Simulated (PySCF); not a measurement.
C3H7N (SMILES CC(C)=N)

```json
{"atom": "C", "x (Å)": "1.3000", "y (Å)": "-0.5317", "z (Å)": "-0.1024"}
{"atom": "C", "x (Å)": "0.1385", "y (Å)": "0.4084", "z (Å)": "0.0511"}
{"atom": "C", "x (Å)": "-1.2275", "y (Å)": "-0.2255", "z (Å)": "0.0119"}
{"atom": "N", "x (Å)": "0.3657", "y (Å)": "1.6508", "z (Å)": "0.2021"}
{"atom": "H", "x (Å)": "1.2349", "y (Å)": "-1.0821", "z (Å)": "-1.0552"}
{"atom": "H", "x (Å)": "1.3002", "y (Å)": "-1.2855", "z (Å)": "0.7019"}
{"atom": "H", "x (Å)": "2.2403", "y (Å)": "0.0324", "z (Å)": "-0.0711"}
{"atom": "H", "x (Å)": "-2.0253", "y (Å)": "0.5209", "z (Å)": "0.1344"}
{"atom": "H", "x (Å)": "-1.3824", "y (Å)": "-0.7531", "z (Å)": "-0.9434"}
{"atom": "H", "x (Å)": "-1.3268", "y (Å)": "-0.9816", "z (Å)": "0.8079"}
{"atom": "H", "x (Å)": "-0.5195", "y (Å)": "2.1615", "z (Å)": "0.2937"}
```

Geometry: PBE0-D3(BJ)/def2-SVP.

These are results of PBE0/pcSseg-1, SCF density, gas phase, non-relativistic in PySCF 2.14.0, not measurements.

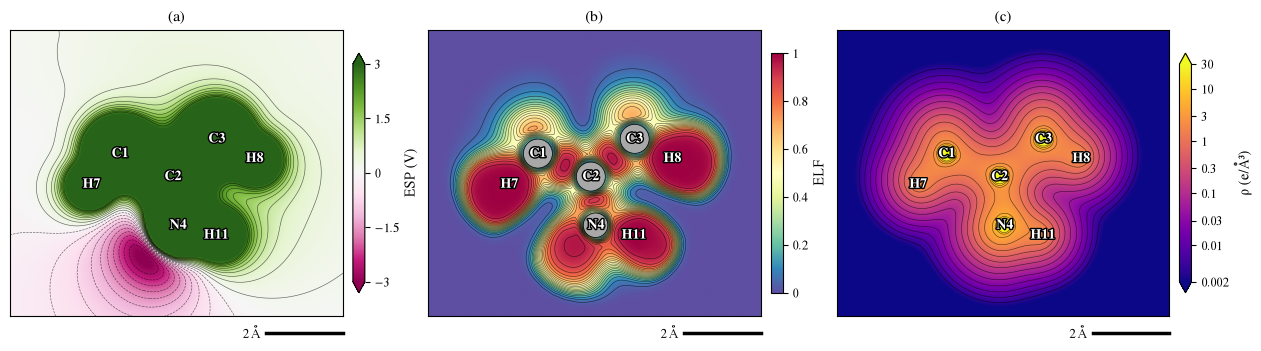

Figure 1. (a) electrostatic potential; (b) ELF; (c) total electron density on the plane of atoms C2, C3 and H8. Grey discs cover the atomic cores in the ELF map.

> Interpret the plot.

- The section cuts through C, N and H sites.
- C–N (1.27 Å): ρ is about 2.8 e/Å³ halfway; the ELF peaks at about 0.90 between the atoms: localised, covalent bonding.
- C–C (1.50 Å): ρ at the midpoint is about 1.7 e/Å³; the ELF peaks at about 0.95 between the atoms, as expected for localised, covalent bonding.
- N–H (1.03 Å): ρ at the midpoint is about 2.8 e/Å³; the ELF climbs to about 1 towards the hydrogen, as it does in any bond to H (a covalent bond by its length).
- C–H (1.10 Å): ρ at the midpoint is about 2 e/Å³; the ELF climbs to about 1 towards the hydrogen; an ordinary covalent bond to hydrogen.
- The ELF also peaks beside N4, away from the bonds: lone-pair regions.
- In this plane, outside the dense part of the molecule, the potential is most negative (−3.1 V) near N4.

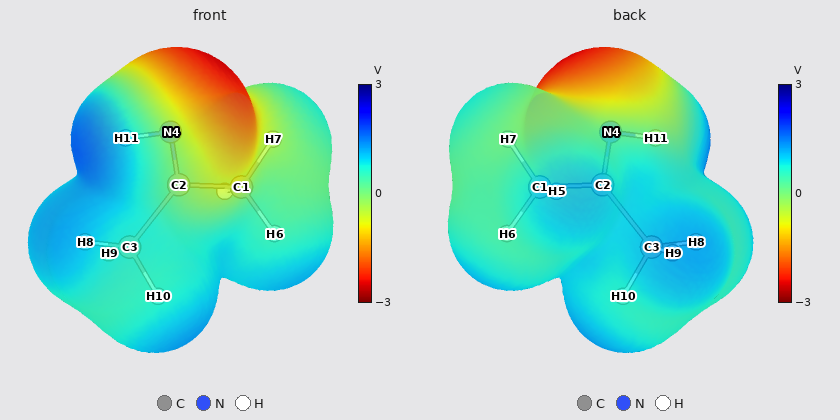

Figure 2. The molecular electrostatic potential painted on the density surface at 0.004 e/bohr³, seen from the front and from behind; red is negative and blue positive.

> Which sites attract a positive test charge, and which a negative one?

A positive charge is drawn to the negative regions and a negative charge to the positive ones. The most negative region (about −2.5 V) lies over N4, the most positive (about +1.7 V) over H11. N4 is a likely acceptor of a hydrogen bond.

> What dipole moment does the calculation give?

Its dipole moment is 2.47 D.

Timing: the PBE0/pcSseg-1 NMR shielding run behind this (11 atoms in its input) took 13 s of wall time on one thread of Arm Neoverse N1, with a peak memory of 0.5 GiB. The host was shared with other jobs, which can slow a run.
